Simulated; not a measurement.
**Single-point calculation of ZrC$_{3}$**

- system: ZrC$_{3}$ (8 atoms in the cell)
- method: DFT, PBE, plane waves, PAW

The structure was made by swapping elements on the sites of another compound; it need not be a known phase. The run did not end well. Figures and captions count atoms from 1; the log counts them from 0 in places.

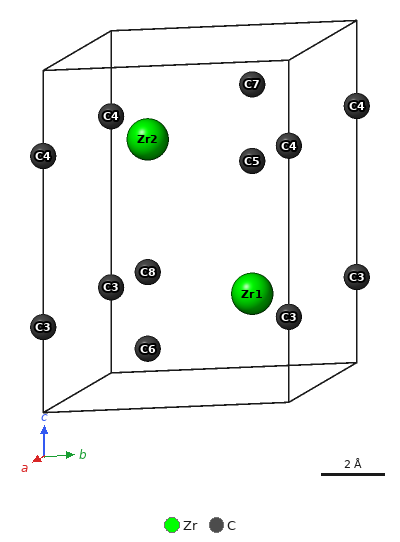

The structure (ball-and-stick view of the cell of the calculation, seen slightly off an axis; atoms are numbered from 1 in the order of the input).

Input:
```yaml
crystal:
  lattice:
    - [8.09547615, 0.0, 0.0]
    - [-4.04773808, 7.010888, 0.0]
    - [0.0, 0.0, 11.06645101]
  atoms:
    - { symbol: Zr, position: [0.3333333333, 0.6666666667, 0.25] }
    - { symbol: Zr, position: [0.6666666667, 0.3333333333, 0.75] }
    - { symbol: C, position: [0.0, 0.0, 0.25] }
    - { symbol: C, position: [0.0, 0.0, 0.75] }
    - { symbol: C, position: [0.3333333333, 0.6666666667, 0.6380467887] }
    - { symbol: C, position: [0.6666666667, 0.3333333333, 0.1380467887] }
    - { symbol: C, position: [0.3333333333, 0.6666666667, 0.8619532113] }
    - { symbol: C, position: [0.6666666667, 0.3333333333, 0.3619532113] }
basis:
  ecutwfc: 420
kpoints:
  mp_grid: { grid: [12, 12, 6] }
hamiltonian:
  xc: pbe
scf:
  occupations: { method: gaussian, width: 0.1 }
  max_iter: 75
output:
  forces: true
  eigenvalues: true
  stress: true
```

Run as:
```bash
dft run input.yaml --threads 1 --pin off --max-ram 2560MiB --backend cpu --events-out ev --progress --plain --runs-dir out
```

Log:
```
Engine: dft, x86_64-unknown-linux-gnu
Pseudopotentials: kind: paw
Pseudopotential: Zr, paw, valence charge 12, recommended cutoff 420 eV (normal), Zr.paw
Pseudopotential: C, paw, valence charge 4, recommended cutoff 420 eV (normal), C.paw
Functional definition: PBE
  parameter kappa = 0.804
  parameter beta = 0.06672455060314922
  exchange = pbe_x(kappa = kappa, mu = beta*pi^2/3)
  correlation = pbe_c(beta = beta)
Crystal: 8 atoms, lattice volume = 628.093 Å³
Basis set: ecut = 420 eV, 12355 PW (Γ), exchange–correlation on 120×120×150 points (8 copies of the dense FFT grid, shifted against one another)
Bands: 32, of which v1, the nominal top of the filled ones, is band 24 counted from 1 (23 counted from 0)
Symmetry: 24 space group operations
Space group: P63/mmc (ITA 194), of the structure as read, at distance tolerance 8.6e-5 Å
k-points: 76 of 864
Non-local potential: Zr, projectors of the file, l = 0: 3, l = 1: 2, l = 2: 2, l = 3: 2
Non-local potential: C, projectors of the file, l = 0: 2, l = 1: 2, l = 2: 1
PAW form: soft (Blöchl's): semilocal exchange-correlation on the pseudo side does not see the compensation charge
PAW one-centre angular grid: Zr, 590 points (default); XC on 64 Gauss nodes
PAW one-centre angular grid: C, 110 points (default); XC on 64 Gauss nodes
Initial density: superposition of atomic densities (neutral atoms: chi_scale 0, normalization atom), corrected by the library's trained network
Initial wavefunctions: pseudopotential atomic-orbital guess
Functional: x = pbe(κ = 0.804, μ = 0.2195149727645171), c = pbe(β = 0.06672455060314922)
SCF iter   1: F=—  HF=-9816.776062 eV  |F-HF|=—  |Δ(HF+E_count)|=         —  Δρ=3.99e-2  dr2=4.50e1  ethr=1.77e-3  ⟨swp⟩=3.3  Hψ=7650  notcnv=0
preconditioner: auto → LDOS  [metal: Δε(μ)=0.000 eV  Ē_g=3.605 eV  σ=0.100 eV  W_gap=0.00  n_scr=54 (ndim 8)  ℏωp=8.4 eV  f_vac=0.260  D(μ)=43.46/eV (n_scr^D=474)  β→1.0]
SCF iter   2: F=—  HF=-9829.854607 eV  |F-HF|=—  |Δ(HF+E_count)|=    1.31e1  Δρ=1.30e-1  dr2=4.26e2  ethr=1.77e-3  ⟨swp⟩=7.5  Hψ=13435  notcnv=0  defer=10  recentre
SCF iter   3: F=—  HF=-9815.760923 eV  |F-HF|=—  |Δ(HF+E_count)|=    1.41e1  Δρ=2.68e-2  dr2=1.61e1  ethr=1.77e-3  ⟨swp⟩=5.9  Hψ=19635  notcnv=0
automatic band count: the SCF goes on with 40 bands, as 32 were too few: the levels above may hold too much charge
SCF iter   4: F=—  HF=-9815.254315 eV  |F-HF|=—  |Δ(HF+E_count)|=   5.07e-1  Δρ=1.75e-2  dr2=7.03e0  ethr=1.77e-3  ⟨swp⟩=2.0  Hψ=3989  notcnv=0  defer=2
SCF iter   5: F=—  HF=-9815.078183 eV  |F-HF|=—  |Δ(HF+E_count)|=   1.76e-1  Δρ=1.37e-2  dr2=3.11e0  ethr=1.77e-3  ⟨swp⟩=2.1  Hψ=4692  notcnv=0
SCF iter   6: F=—  HF=-9815.021705 eV  |F-HF|=—  |Δ(HF+E_count)|=   5.65e-2  Δρ=2.00e-3  dr2=5.20e-2  ethr=1.77e-3  ⟨swp⟩=1.1  Hψ=3610  notcnv=0
SCF iter   7: F=—  HF=-9815.026544 eV  |F-HF|=—  |Δ(HF+E_count)|=   4.84e-3  Δρ=1.13e-3  dr2=1.40e-2  ethr=1.08e-4  ⟨swp⟩=1.0  Hψ=3040  notcnv=0
SCF iter   8: F=—  HF=-9815.034685 eV  |F-HF|=—  |Δ(HF+E_count)|=   8.14e-3  Δρ=3.31e-3  dr2=2.83e-1  ethr=2.91e-5  ⟨swp⟩=2.2  Hψ=3793  notcnv=0  recentre
```

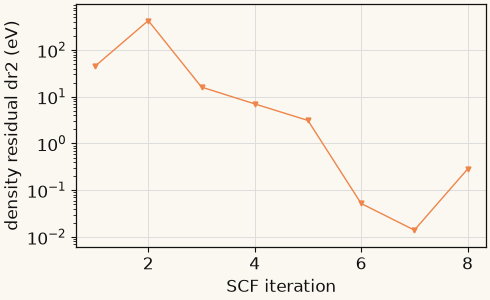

Convergence of the self-consistent field: density residual dr2 against the SCF iteration. The run ended after 8 iterations.

Outcome:

```csv
quantity,value
outcome,stopped at the time limit
space group (tolerance 0.01 Å),P6₃/mmc (194)
hardware,"1 thread of Intel Xeon (Granite Rapids), 192 GiB of memory available, shared host"
wall time,45 s
peak memory,1.6 GiB
```

The input was spoiled on purpose: a lattice typed in bohr (`crystal.lattice`). Numbers in bohr are read as ångström, so the cell is 1.89 times too large and the atoms hardly bond. The run was cut off by its time limit, so the output is incomplete.
